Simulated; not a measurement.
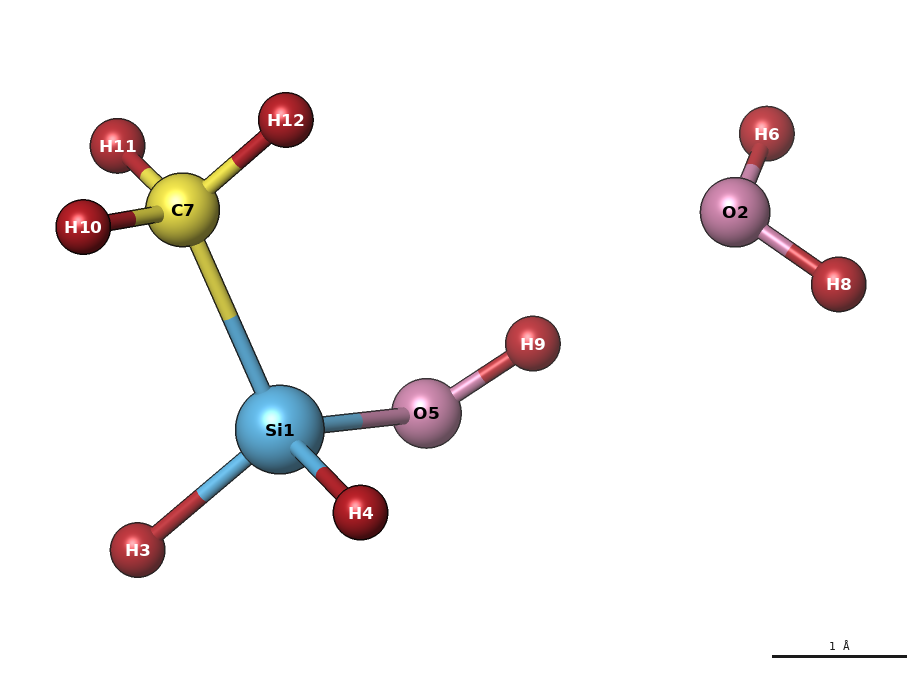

Computed geometry: PBE0-D4/def2-TZVP optimisation.

Which hydrogen bonds does the structure hold? Count O, N, F, S and Cl donors.

```json
{"D–H···A": "O5–H9···O2", "D–H (Å)": "0.97", "H···A (Å)": "1.84", "angle (°)": "180", "kind": "intermolecular"}
```

Timing: the PBE0-D4/def2-TZVP run behind this (12 atoms in its input) took 5.1 min on 4 threads of Intel Xeon at 2.5 GHz. The host was shared with other jobs. The program was a development build.
